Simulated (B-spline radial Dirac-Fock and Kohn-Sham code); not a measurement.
Neutral cerium, N5 (4d5/2) edge at 109.0 eV. Method: first Born approximation, a Dirac–Hartree–Slater potential with a Latter tail, continuum alone (no white lines) (computed with a B-spline radial atomic code).

Before looking at the plot, say what to expect. Its caption: The generalised oscillator strength of one subshell against momentum transfer and energy above the edge (a Bethe surface; one row an energy, not to scale).

At 50 eV above the edge the optical limit (small q) is 2.36 keV⁻¹; the strength rises to 11.0 keV⁻¹ at q ≈ 1.9 bohr⁻¹ and has dropped to half near q ≈ 3.8 bohr⁻¹. At 6 eV above the edge the optical limit is 8.99 keV⁻¹.

The result:

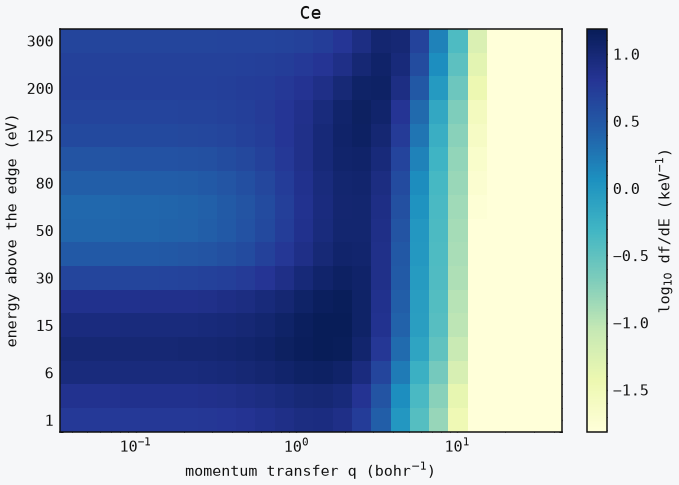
